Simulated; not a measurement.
Single-point calculation of Li2C

- system: Li2C (6 atoms in the cell)
- method: DFT PBE, scalar-relativistic, plane waves, PAW, no spin polarisation

The structure was built on a prototype by a generator; it need not be a known phase. It belongs to a series of runs on one base structure; here: the structure that the rattled AlB2 type (P6/mmm, No. 191) fell into. Figures and captions count atoms from 1; the log counts them from 0 in places.

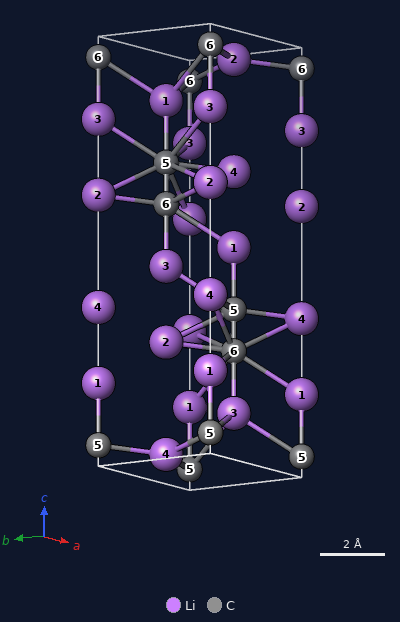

Fig. 1: The structure as given in the input (ball-and-stick view of the cell 3 times as large as that of the calculation, set on its symmetry axes, seen at an oblique angle; atoms are numbered from 1 in the order of the input).

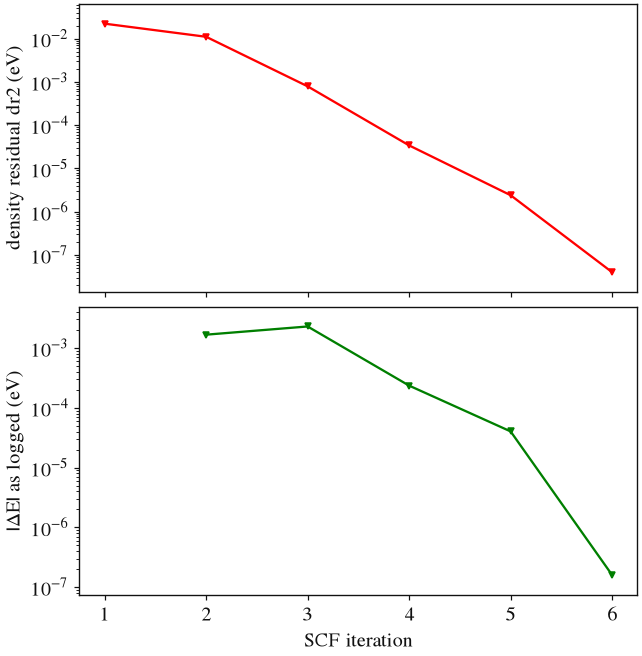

Fig. 2: Convergence of the self-consistent field: density residual dr2 and size of the energy change against the SCF iteration. The residual falls at every step.

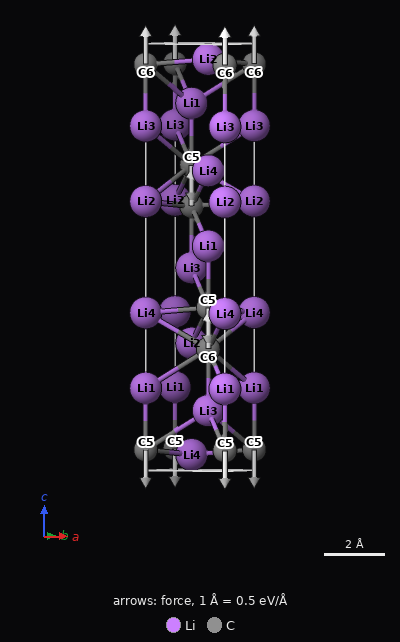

Fig. 3: Forces on the atoms as white arrows (ball-and-stick view of the cell 3 times as large as that of the calculation, set on its symmetry axes, seen at an oblique angle; atoms are numbered from 1 in the order of the input); the smallest are left out. The largest act on C5, C6 (0.66 eV/Å). The geometry is not a stationary point of this energy.

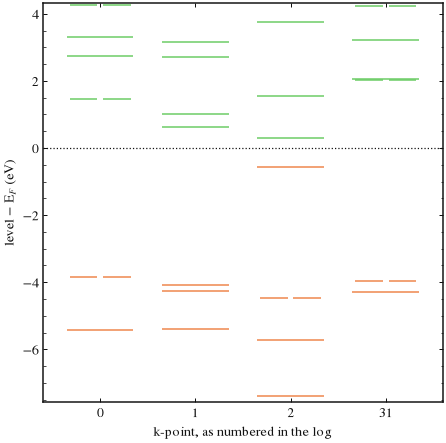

Fig. 4: Kohn–Sham levels near the Fermi level (dotted) at the few k-points that the log prints; levels within 0.02 eV of each other stand side by side. The system is metallic on the full mesh.

The input and output of the run follow.

### Input file
```yaml
crystal:
  lattice:
    - [1.8809134905, 1.08594591, 4.7651313725]
    - [-1.8809134905, 1.08594591, 4.7651313725]
    - [0.0, -2.1718918201, 4.7651313725]
  atoms:
    - { symbol: Li, position: [0.1927948205, 0.1927948205, 0.1927948205] }
    - { symbol: Li, position: [0.6305844559, 0.6305844559, 0.6305844559] }
    - { symbol: Li, position: [0.8072051795, 0.8072051795, 0.8072051795] }
    - { symbol: Li, position: [0.3694155441, 0.3694155441, 0.3694155441] }
    - { symbol: C, position: [0.0485228894, 0.0485228894, 0.0485228894] }
    - { symbol: C, position: [0.9514771106, 0.9514771106, 0.9514771106] }
basis:
  ecutwfc: 420
kpoints:
  mp_grid: { grid: [6, 6, 6] }
hamiltonian:
  xc: pbe
scf:
  occupations: { method: gaussian, width: 0.1 }
  lower_state_search: "off"
output:
  forces: true
  stress: true
  eigenvalues: true
```

Command:
```bash
dft run input.yaml --threads 1 --pin off --max-ram 2560MiB --backend cpu --events-out ev --progress --plain --runs-dir out
```

### What the program printed
```
Engine: dft, aarch64-unknown-linux-gnu
Pseudopotentials: kind: paw
Pseudopotential: Li, paw, valence charge 3, recommended cutoff 420 eV (normal), Li.paw
Pseudopotential: C, paw, valence charge 4, recommended cutoff 420 eV (normal), C.paw
Functional definition: PBE
  parameter kappa = 0.804
  parameter beta = 0.06672455060314922
  exchange = pbe_x(kappa = kappa, mu = beta*pi^2/3)
  correlation = pbe_c(beta = beta)
Crystal: 6 atoms, lattice volume = 58.399 Å³
Basis set: ecut = 420 eV, 1167 PW (Γ), exchange–correlation on 72×72×72 points (8 copies of the dense FFT grid, shifted against one another)
Bands: 16, of which v1, the nominal top of the filled ones, is band 10 counted from 1 (9 counted from 0)
Symmetry: 12 space group operations
Space group: R-3m (ITA 166), of the structure as read, at distance tolerance 3.9e-5 Å
k-points: 32 of 216
Non-local potential: Li, projectors of the file, l = 0: 3, l = 1: 2, l = 2: 1
Non-local potential: C, projectors of the file, l = 0: 2, l = 1: 2, l = 2: 1
PAW form: soft (Blöchl's): semilocal exchange-correlation on the pseudo side does not see the compensation charge
PAW one-centre angular grid: Li, 110 points (default); XC on 64 Gauss nodes
PAW one-centre angular grid: C, 110 points (default); XC on 64 Gauss nodes
Initial density: superposition of atomic densities (neutral atoms: chi_scale 0, normalization atom), corrected by the library's trained network
Initial wavefunctions: pseudopotential atomic-orbital guess
Functional: x = pbe(κ = 0.804, μ = 0.2195149727645171), c = pbe(β = 0.06672455060314922)
SCF iter   1: F=—  HF=-1320.130981 eV  |F-HF|=—  |Δ(HF+E_count)|=         —  Δρ=3.53e-3  dr2=2.21e-2  ethr=1.77e-3  ⟨swp⟩=5.4  Hψ=2374  notcnv=0
preconditioner: auto → Kerker (q_TF=auto, 2.282 Å⁻¹)  [metal: Δε(μ)=0.059 eV  Ē_g=10.525 eV  σ=0.100 eV  W_gap=0.32  n_scr=14 (ndim 8)  ℏωp=16.8 eV  f_vac=0.000  D(μ)=0.65/eV (n_scr^D=2)]
SCF iter   2: F=—  HF=-1320.129311 eV  |F-HF|=—  |Δ(HF+E_count)|=   1.67e-3  Δρ=2.41e-3  dr2=1.10e-2  ethr=1.10e-4  ⟨swp⟩=1.0  Hψ=768  notcnv=0
SCF iter   3: F=—  HF=-1320.127020 eV  |F-HF|=—  |Δ(HF+E_count)|=   2.29e-3  Δρ=6.26e-4  dr2=7.89e-4  ethr=5.50e-5  ⟨swp⟩=2.4  Hψ=612  notcnv=0
SCF iter   4: F=—  HF=-1320.126785 eV  |F-HF|=—  |Δ(HF+E_count)|=   2.35e-4  Δρ=1.87e-4  dr2=3.41e-5  ethr=3.95e-6  ⟨swp⟩=2.3  Hψ=626  notcnv=0
SCF iter   5: F=—  HF=-1320.126825 eV  |F-HF|=—  |Δ(HF+E_count)|=   4.03e-5  Δρ=5.26e-5  dr2=2.41e-6  ethr=1.70e-7  ⟨swp⟩=2.2  Hψ=649  notcnv=0
SCF iter   6: F=-1320.126826 eV  HF=-1320.126826 eV  |F-HF|=6.25e-9  |Δ(HF+E_count)|=   1.60e-7  Δρ=8.35e-6  dr2=4.02e-8  ethr=5.00e-10  ⟨swp⟩=6.5  Hψ=2240  notcnv=0
SCF 1 converged in 6 iterations: F = -1320.126826 eV  dr2 = 4.02e-8
  greatest PAW one-centre occupation: 1.000 electrons in one spin orbital (limit 2), on the Li atom at site 3 (counted from 0), in its partial waves of l = 0
SCF converged after 6 iterations
Free energy (F): -1320.126826 eV
Harris-Foulkes:  -1320.126826 eV  (|F-HF|=6.25e-9)
Internal energy: -1320.123772 eV  (E = F + TS)
E sigma→0 (E₀):  -1320.125299 eV
Entropy (-TS):   -0.003054 eV (-0.509 meV/atom)
Fermi energy:    5.624306 eV
--- Per-component energies (eV) ---
  E_band       = -336.422181
  E_kinetic    = 264.029603
  E_local      = -677.812314  (includes V_loc(G=0)·N_el)
  E_nonlocal   = -78.321297
  E_hartree    = 196.754093
  E_xc         = -139.454875
  E_vxc        = -174.966200  (∫ρ·V_xc dr)
  E_paw        = -281.650090  (= ΣΔE_a)
  E_vpaw       = -62.860474  (= ΣTr[D̂ρ^β])
  E_aug_tail   = 0.000128  (compensation charges beyond the density's cutoff)
  E_ewald      = -603.669020
  E_smearing   = -0.003054  (= −TS)
  E_closure    = -0.000000  (closes the sum)
  Σ components = -1320.126826   (vs F -1320.126826, Δ=0.00e0)
--- Forces (eV/Å), atoms counted from 1 ---
  atom   1  Li     0.00000000     0.00000000    -0.01230678
  atom   2  Li     0.00000000     0.00000000    -0.02314497
  atom   3  Li     0.00000000    -0.00000000     0.01230678
  atom   4  Li     0.00000000    -0.00000000     0.02314497
  atom   5  C      0.00000000     0.00000000    -0.66432758
  atom   6  C      0.00000000    -0.00000000     0.66432758
  max |Σ_I F_I| component: 2.22e-16 eV/Å
--- Stress (GPa, compression-positive) ---
       -0.213191       0.000000       0.000000
        0.000000      -0.213191       0.000000
        0.000000       0.000000      -2.144190
  P = ⅓ Tr σ = -0.8569 GPa (-8.569 kbar)
--- Band table (eV; the first three rows and the last of 32) ---
  k-point 0: bands = ["-41.1143", "-41.0183", "-40.9371", "-40.9214", "-9.3672", "-2.0823", "0.1889", "1.7673", "1.7673", "7.0882", "7.0882", "8.3522", "8.9387", "9.8954", "9.8954", "10.9049"]
  k-point 1: bands = ["-41.1019", "-41.0143", "-40.9431", "-40.9306", "-9.3214", "-1.9878", "0.2291", "1.3505", "1.5434", "6.2381", "6.6348", "8.3345", "8.7847", "10.1119", "10.6995", "11.7559"]
  k-point 2: bands = ["-41.0696", "-41.0068", "-40.9618", "-40.9495", "-9.2248", "-1.7758", "-0.0935", "1.1552", "1.1592", "5.0445", "5.9332", "7.1715", "9.3714", "10.9703", "12.4112", "12.5537"]
  k-point 31: bands = ["-41.0941", "-41.0479", "-40.9256", "-40.9236", "-9.3530", "-2.6603", "1.3314", "1.6649", "1.6649", "7.6444", "7.6444", "7.6786", "8.8300", "9.8635", "9.8635", "10.9793"]
```

### Results in brief

| quantity | value |
| --- | --- |
| outcome | converged |
| space group (tolerance 0.01 Å) | R-3m (166) |
| electrons treated | 20 |
| free energy | −1320.1268 eV |
| Fermi energy | 5.624 eV |
| gap on the k-point mesh | none (metallic) |
| pressure | −0.86 GPa |
| largest force (length of the vector) | 0.664 eV/Å |
| hardware | 1 thread of Arm Neoverse V1, 24 GiB of memory available, shared host |
| wall time | 1.8 s |
| peak memory | 0.31 GiB |
